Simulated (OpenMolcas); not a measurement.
**Run report: CH2FNOSi, single-point calculation (part 1 of 3)**

- system: CH2FNOSi, SMILES O=C=N[SiH2]F
- method: CASSCF/ANO-RCC-VDZP, DKH2 (OpenMolcas 26.06)

The geometry comes from this level: PBE0-D4/def2-TZVP.

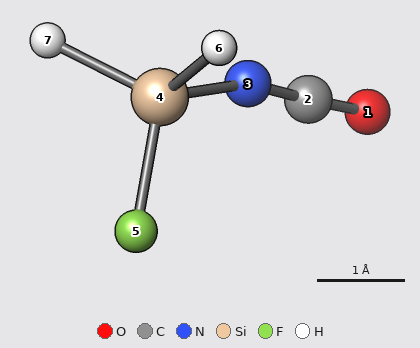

**Figure 1.** The input geometry (ball-and-stick view, seen at a tilt; atoms are numbered from 1 in the order of the input).

### Input file
```
&gateway
  coord = input.xyz
  basis = ANO-RCC-MB
  group = NoSym

&seward

&rasscf
  fileorb = $CurrDir/step1.LocOrb
  alter = 2
  1 15 23
  1 24 30
  spin = 1
  nactel = 2 0 0
  inactive = 22
  ras2 = 2
  orblisting = Nothing
>>> COPY $Project.RunFile RUNFIL1
>>> COPY $Project.RasOrb INPORB

&gateway
  coord = input.xyz
  basis = ANO-RCC-VDZP
  group = NoSym
  ricd

&seward
>>> COPY $Project.RunFile RUNFIL2

&expbas

&rasscf
  fileorb = $Project.ExpOrb
  spin = 1
  nactel = 2 0 0
  inactive = 22
  ras2 = 2
  orblisting = Nothing
  orbappear = Compact
```

### File input.xyz
```
7

O     -0.573800    -2.908000    -0.552000
C     -0.306900    -1.816900    -0.256100
N     -0.019000    -0.706200     0.076100
Si     0.212100     0.968300     0.188900
F     -0.420200     1.671000    -1.091000
H     -0.490300     1.470300     1.384800
H      1.659300     1.253600     0.203700
```

Run as:
```bash
export MOLCAS_MEM=1860
pymolcas step2.inp > step2.log
```

### The program's output
```
--- Start Module: gateway ---

                                              &GATEWAY

                       available to each process: 1.9 GB of memory, 1 thread

++    Symmetry information:
      ---------------------

                    Character Table for C1

                             E
                    a        1  x, y, xy, Rz, z, xz, Ry, yz, Rx, I
--

++    Basis set information:
      ----------------------

      Basis set label: O.ANO-RCC...2S1P.

      Electronic valence basis set:
      ------------------
      Associated Effective Charge   8.000000 au
      Associated Actual Charge      8.000000 au
      Nuclear Model: Point charge

      Shell  nPrim  nBasis  Cartesian Spherical Contaminant
         s      14       2        X
         p       9       1        X

      Basis set label: C.ANO-RCC...2S1P.

      Electronic valence basis set:
      ------------------
      Associated Effective Charge   6.000000 au
      Associated Actual Charge      6.000000 au
      Nuclear Model: Point charge

      Shell  nPrim  nBasis  Cartesian Spherical Contaminant
         s      14       2        X
         p       9       1        X

      Basis set label: N.ANO-RCC...2S1P.

      Electronic valence basis set:
      ------------------
      Associated Effective Charge   7.000000 au
      Associated Actual Charge      7.000000 au
      Nuclear Model: Point charge

      Shell  nPrim  nBasis  Cartesian Spherical Contaminant
         s      14       2        X
         p       9       1        X

      Basis set label: SI.ANO-RCC...3S2P.

      Electronic valence basis set:
      ------------------
      Associated Effective Charge  14.000000 au
      Associated Actual Charge     14.000000 au
      Nuclear Model: Point charge

      Shell  nPrim  nBasis  Cartesian Spherical Contaminant
         s      17       3        X
         p      12       2        X

      Basis set label: F.ANO-RCC...2S1P.

      Electronic valence basis set:
      ------------------
      Associated Effective Charge   9.000000 au
      Associated Actual Charge      9.000000 au
      Nuclear Model: Point charge

      Shell  nPrim  nBasis  Cartesian Spherical Contaminant
         s      14       2        X
         p       9       1        X

      Basis set label: H.ANO-RCC...1S.

      Electronic valence basis set:
      ------------------
      Associated Effective Charge   1.000000 au
      Associated Actual Charge      1.000000 au
      Nuclear Model: Point charge

      Shell  nPrim  nBasis  Cartesian Spherical Contaminant
         s       8       1        X
--

++    Molecular structure info:
      -------------------------

                    ************************************************
                    **** Cartesian Coordinates / bohr, angstrom ****
                    ************************************************

     Center  Label                x              y              z                     x              y              z
        1      O1              -1.084325      -5.495324      -1.043129             -0.573800      -2.908000      -0.552000
        2      C2              -0.579957      -3.433443      -0.483959             -0.306900      -1.816900      -0.256100
        3      N3              -0.035905      -1.334525       0.143808             -0.019000      -0.706200       0.076100
        4      SI4              0.400811       1.829822       0.356969              0.212100       0.968300       0.188900
        5      F5              -0.794063       3.157732      -2.061691             -0.420200       1.671000      -1.091000
        6      H6              -0.926533       2.778464       2.616893             -0.490300       1.470300       1.384800
        7      H7               3.135623       2.368961       0.384937              1.659300       1.253600       0.203700

                    ***************************************
                    *    InterNuclear Distances / bohr    *
                    ***************************************

               1 O1            2 C2            3 N3            4 SI4           5 F5            6 H6
    1 O1       0.000000
    2 C2       2.195087        0.000000
    3 N3       4.451994        2.257331        0.000000
    4 SI4      7.604187        5.419504        3.201444        0.000000
    5 F5       8.717631        6.780758        5.061561        3.006824        0.000000
    6 H6       9.048548        6.951489        4.881193        2.787296        4.695800        0.000000
    7 H7       9.038490        6.944667        4.881857        2.787588        4.695804        4.653002

               7 H7
    7 H7       0.000000

                    *******************************************
                    *    InterNuclear Distances / angstrom    *
                    *******************************************

               1 O1            2 C2            3 N3            4 SI4           5 F5            6 H6
    1 O1       0.000000
    2 C2       1.161590        0.000000
    3 N3       2.355894        1.194528        0.000000
    4 SI4      4.023962        2.867878        1.694131        0.000000
    5 F5       4.613172        3.588223        2.678463        1.591143        0.000000
    6 H6       4.788285        3.678569        2.583016        1.474973        2.484910        0.000000
    7 H7       4.782963        3.674960        2.583368        1.475128        2.484913        2.462262

               7 H7
    7 H7       0.000000

                    **************************************
                    *    Valence Bond Angles / degree    *
                    **************************************
                          Atom centers                 Phi
                      1 O1       2 C2       3 N3       178.42
                      6 H6       4 SI4      7 H7       113.16
--

            Nuclear Potential Energy            204.92289878 au

--- Stop Module: gateway /rc=_RC_ALL_IS_WELL_ ---

--- Start Module: seward ---

                                              &SEWARD

                       available to each process: 1.9 GB of memory, 1 thread

               SEWARD will generate:
                  Multipole Moment integrals up to order  2
                  Kinetic Energy integrals
                  Nuclear Attraction integrals (point charge)
                  One-Electron Hamiltonian integrals
                  Velocity integrals
                  Relativistic Douglas-Kroll-Hess integrals:
                    - Parametrization         : EXP
                    - DKH order of Hamiltonian: 2
                    - DKH order of Properties : 0
                         - multipole moment operators
                         - electric potential operators
                         - contact operators
                  Orbital angular momentum around ( -0.2907  -0.3452  -0.5125 )
                  Velocity quadrupole around ( -0.2907  -0.3452  -0.5125 )
                  Atomic mean-field integrals
                  Two-Electron Repulsion integrals

                   Integrals are discarded if absolute value <: 1.00E-14
                   Integral cutoff threshold is set to       <: 1.00E-16

            Nuclear Potential Energy            204.92289878 au

      Basis set specifications :
      Symmetry species         a
      Basis functions           31

--- Stop Module: seward /rc=_RC_ALL_IS_WELL_ ---
--- Module seward spent 1 second ---

--- Start Module: rasscf ---

                                              &RASSCF

                       available to each process: 1.9 GB of memory, 1 thread

      Header of the ONEINT file:
      --------------------------

      OrdInt status: non-squared

      Cartesian coordinates in angstrom:
      -----------------------------------------------------
      No.  Label        X            Y            Z
      -----------------------------------------------------
       1   O1        -0.57380000  -2.90800000  -0.55200000
       2   C2        -0.30690000  -1.81690000  -0.25610000
       3   N3        -0.01900000  -0.70620000   0.07610000
       4   SI4        0.21210000   0.96830000   0.18890000
       5   F5        -0.42020000   1.67100000  -1.09100000
       6   H6        -0.49030000   1.47030000   1.38480000
       7   H7         1.65930000   1.25360000   0.20370000
      -----------------------------------------------------
      Nuclear repulsion energy =  204.92289878

++    Wave function specifications:
      -----------------------------

      Number of closed shell electrons          44
      Number of electrons in active shells       2
      Max number of holes in RAS1 space          0
      Max nr of electrons in RAS3 space          0
      Number of inactive orbitals               22
      Number of active orbitals                  2
      Number of secondary orbitals               7
      Spin quantum number                      0.0
      State symmetry                             1
--

++    Orbital specifications:
      -----------------------

      Symmetry species                           1
                                                 a
      Frozen orbitals                            0
      Inactive orbitals                         22
      Active orbitals                            2
      RAS1 orbitals                              0
      RAS2 orbitals                              2
      RAS3 orbitals                              0
      Secondary orbitals                         7
      Deleted orbitals                           0
      Number of basis functions                 31
--

++    CI expansion specifications:
      ----------------------------

      Number of CSFs                             3
      Number of spin combinations                3
      Number of determinants                     4
      Number of root(s) required                 1
      Root chosen for geometry opt.              1
      CI root used                               1

      highest root included in the CI            1
      max. size of the explicit Hamiltonian      3
--

++    Optimization specifications:
      ----------------------------

      RASSCF algorithm: Conventional
      Maximum number of macro iterations       200
      Maximum number of SX iterations          100
      Threshold for RASSCF energy            1.000E-08
      Threshold for max MO rotation          1.000E-01
      Threshold for max BLB element          1.000E-04
      Level shift parameter                  5.000E-01
      Make Quasi-Newton update
--

      The MO-coefficients are taken from the file:
      step1.LocOrb
      Title:Localised orbitals

      Total molecular charge    0.00

      Molecular orbitals exchanged:
        In symmetry  1 :  15  23
        In symmetry  1 :  24  30

      ************************************************************************************************************************
      *                                            Wave function control section                                             *
      ************************************************************************************************************************

                                         RASSCF iterations: Energy and convergence statistics
                                         ----------------------------------------------------

          iter iter root      energy       change     param      element    value   shift minimum  type update hh:mm:ss
 Nr of preliminary CI iterations:   1
        1   1    8    1  -557.21526885    0.00E+00   1.02E-01*  24  31 1  2.52E-03*  0.00   0.00    SX    NO    0:00:00
        2   1    7    1  -557.21602597   -7.57E-04* -4.13E-02   23  31 1 -1.49E-03*  0.00   0.00    SX    NO    0:00:00
        3   1    7    1  -557.21613396   -1.08E-04* -2.33E-02   23  31 1 -9.32E-04*  0.00   0.00    SX    NO    0:00:00
        4   1    7    1  -557.21616284   -2.89E-05* -1.30E-02   11  24 1  6.57E-04*  0.00   0.00    SX    NO    0:00:00
        5   1    7    1  -557.21617167   -8.83E-06* -1.40E-02   11  24 1  5.05E-04*  0.00   2.11    LS   YES    0:00:00
        6   1    7    1  -557.21617547   -3.80E-06* -3.21E-03   12  31 1  3.63E-04*  0.00   1.12    QN   YES    0:00:00
        7   1    7    1  -557.21617569   -2.17E-07*  6.66E-04   15  25 1 -3.42E-04*  0.00   0.61    QN   YES    0:00:00
        8   1    6    1  -557.21617595   -2.61E-07*  1.58E-03   15  25 1 -3.41E-05   0.00   1.29    QN   YES    0:00:00
        9   1    6    1  -557.21617610   -1.55E-07*  6.18E-02   12  31 1  7.68E-05   0.00   2.50    QN   YES    0:00:00
       10   1    8    1  -557.21618319   -7.09E-06*  3.22E-01*  17  30 1 -3.00E-03*  0.00   1.30    QN   YES    0:00:00
       11   1   11    1  -557.21624367   -6.05E-05*  1.56E-01*  17  30 1 -1.93E-02*  0.00   0.82    QN   YES    0:00:00
       12   1   10    1  -557.21622314    2.05E-05*  1.93E-02   22  30 1  1.06E-02*  0.00   0.30    SX   YES    0:00:00
       13   1    8    1  -557.21650459   -2.81E-04* -2.32E-01*  11  24 1 -3.68E-03*  0.00   1.06    QN   YES    0:00:00
       14   1    9    1  -557.21729348   -7.89E-04* -1.77E-01*  12  31 1 -7.95E-03*  0.00   2.50    LS   YES    0:00:00
       15   1   10    1  -557.21797775   -6.84E-04* -3.30E-01*  12  31 1 -1.13E-02*  0.00   2.50    QN   YES    0:00:00
       16   1   11    1  -557.21885702   -8.79E-04*  8.74E-02   12  31 1 -1.56E-02*  0.00   1.08    QN   YES    0:00:00
       17   1   10    1  -557.21925966   -4.03E-04*  9.56E-02   16  25 1  1.31E-02*  0.00   2.50    LS   YES    0:00:00
       18   1   10    1  -557.21950421   -2.45E-04*  1.03E-01*  16  25 1  1.60E-02*  0.00   2.24    QN   YES    0:00:00
       19   1   10    1  -557.22018082   -6.77E-04*  3.07E-01*  17  30 1  1.34E-02*  0.00   2.50    QN   YES    0:00:00
       20   1    9    1  -557.22153655   -1.36E-03*  1.13E-01*  17  30 1  3.28E-02*  0.00   0.87    QN   YES    0:00:00
       21   1   10    1  -557.22239482   -8.58E-04*  6.94E-02   17  30 1  4.33E-02*  0.00   1.08    QN   YES    0:00:00
       22   1   11    1  -557.22291126   -5.16E-04* -6.64E-02   17  30 1  3.11E-02*  0.00   0.92    QN   YES    0:00:00
       23   1   12    1  -557.22324548   -3.34E-04*  7.30E-02   17  30 1  3.24E-02*  0.00   1.13    QN   YES    0:00:00
       24   1   12    1  -557.22328637   -4.09E-05* -5.30E-02   17  30 1  2.48E-02*  0.00   0.56    SX   YES    0:00:00
       25   1   10    1  -557.22485115   -1.56E-03*  1.50E-01*  22  24 1  1.15E-02*  0.00   1.21    QN   YES    0:00:00
       26   1    9    1  -557.22615968   -1.31E-03* -1.18E-01*  16  25 1 -1.17E-02*  0.00   1.46    QN   YES    0:00:00
       27   1    9    1  -557.22672907   -5.69E-04*  1.74E-02   16  25 1 -9.60E-03*  0.00   1.02    QN   YES    0:00:00
       28   1    9    1  -557.22694603   -2.17E-04* -7.49E-02   17  30 1 -1.24E-02*  0.00   1.34    QN   YES    0:00:00
       29   1    9    1  -557.22680942    1.37E-04* -2.22E-02   16  25 1  2.28E-02*  0.00   0.55    LS   YES    0:00:00
       30   1    9    1  -557.22713214   -3.23E-04* -3.03E-02   17  30 1 -1.58E-02*  0.00   2.50    LS   YES    0:00:00
       31   1    9    1  -557.22718379   -5.16E-05* -2.80E-02   17  30 1 -1.80E-02*  0.00   0.69    QN   YES    0:00:00
       32   1    9    1  -557.22736704   -1.83E-04*  1.02E-02   22  30 1  7.23E-03*  0.00   0.82    QN   YES    0:00:00
       33   1    9    1  -557.22744120   -7.42E-05*  1.46E-02   17  30 1 -9.33E-03*  0.00   2.50    LS   YES    0:00:00
       34   1    9    1  -557.22744238   -1.18E-06* -1.72E-02   17  30 1 -7.14E-03*  0.00   0.52    QN   YES    0:00:00
       35   1    8    1  -557.22753497   -9.26E-05*  8.79E-03   17  30 1 -4.22E-03*  0.00   1.16    QN   YES    0:00:00
       36   1    8    1  -557.22758083   -4.59E-05*  1.17E-01*  17  30 1 -3.67E-03*  0.00   1.31    QN   YES    0:00:00
       37   1    9    1  -557.22739031    1.91E-04*  5.96E-02   17  30 1  2.10E-02*  0.00   0.55    QN   YES    0:00:00
       38   1    9    1  -557.22764742   -2.57E-04* -4.41E-03   15  25 1  9.08E-03*  0.00   0.67    QN   YES    0:00:00
       39   1    9    1  -557.22764694    4.74E-07* -4.07E-03   17  30 1  4.07E-03*  0.00   0.37    SX   YES    0:00:00
       40   1    8    1  -557.22766327   -1.63E-05*  6.26E-03   15  25 1  1.60E-03*  0.00   1.01    QN   YES    0:00:00
       41   1    8    1  -557.22766849   -5.22E-06*  7.38E-03   22  24 1  7.02E-04*  0.00   2.20    LS   YES    0:00:00
       42   1    8    1  -557.22766952   -1.03E-06* -3.96E-03   22  24 1  5.16E-04*  0.00   0.68    QN   YES    0:00:00
       43   1    7    1  -557.22767104   -1.52E-06* -8.18E-04   16  25 1  4.66E-04*  0.00   1.05    QN   YES    0:00:00
       44   1    7    1  -557.22767141   -3.61E-07* -1.19E-03   12  31 1  1.46E-04*  0.00   1.01    QN   YES    0:00:00
       45   1    6    1  -557.22767152   -1.13E-07* -1.34E-03   16  25 1  9.70E-05   0.00   1.34    QN   YES    0:00:00
       46   1    6    1  -557.22767160   -7.73E-08*  3.06E-04   15  25 1 -7.04E-05   0.00   0.93    QN   YES    0:00:00
       47   1    7    1  -557.22767161   -1.29E-08*  1.56E-03   15  25 1 -1.60E-04*  0.00   2.50    QN   YES    0:00:00
       48   1    7    1  -557.22767152    8.57E-08*  7.39E-04   22  24 1 -1.95E-04*  0.00   0.32    LS   YES    0:00:00
```

Time and hardware: the OpenMolcas run behind this (7 atoms in its input) took 19 s (wall time) on one thread of Arm Neoverse V1. The host was shared with other jobs, which can slow a run.
